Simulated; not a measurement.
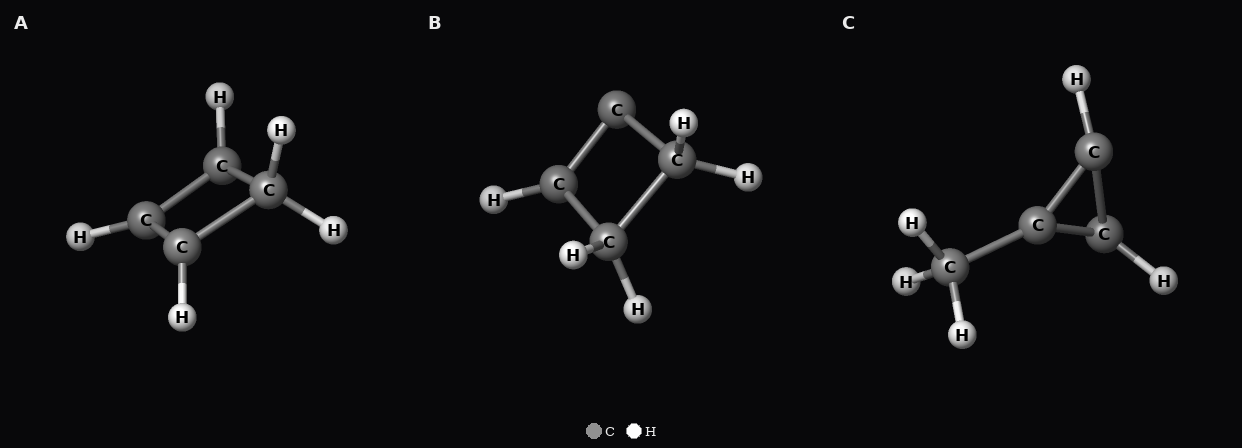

3 stationary structures of one formula. State: charge −1, singlet. Geometries: PBE-D4/def2-SVPD. Electronic energies: PBE-D4/def2-SVPD, without zero-point energy. No frequency run is at hand to confirm each as a minimum. Each is one conformer, not always the lowest.

Rank them by energy, lowest first.

A is lowest; B lies 26.2 kJ/mol above it, C lies 167.9 kJ/mol above it.

Timing: 3 timed runs behind this (inputs of 9 atoms) took 21 to 29 s of wall time each, on 2 threads of AMD EPYC 7R32 or Arm Neoverse V2. The hosts were shared with other jobs. The program was a development build.
